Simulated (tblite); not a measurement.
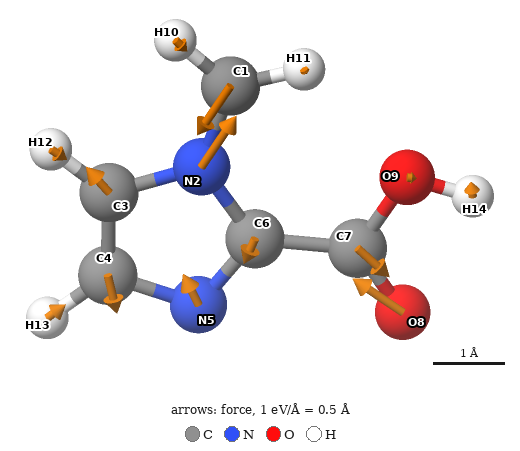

Starting geometry of C$_{5}$H$_{5}$N$_{2}$O$_{2}$ (multiplicity 2) with the computed forces as orange arrows. The picture is a ball-and-stick view, seen at a tilt.

Computed with tblite, GFN2-xTB geometry optimisation, gas phase. 

> Is this structure relaxed? If not, where do the atoms go?

It isn't relaxed: the largest force vector, on N2, is 1.95 eV/Å. The final displacements follow the starting forces only in part (cosine between the two patterns 0.35). The largest move after the best rigid fit is that of H14, 0.14 Å. Largest moves by element: H 0.14 Å, O 0.08 Å, C 0.07 Å, N 0.02 Å. Some distances before and after: C1–N2 1.382 → 1.328 Å, C7–O8 1.229 → 1.205 Å, C4–N5 1.370 → 1.349 Å, C3–C4 1.355 → 1.369 Å. Bond angles that change, for instance: C7–O9–H14 102.3° → 108.2°, C6–C7–O8 128.1° → 124.3°, O8–C7–O9 117.3° → 121.0°. The energy falls by 0.181 eV in 25 geometry steps.

Timing: the GFN2-xTB geometry optimisation behind this (14 atoms in its input) needed 0.12 s on one thread of Arm Neoverse V2, with a peak memory of 0.18 GiB. The host was shared, so the time is rough.
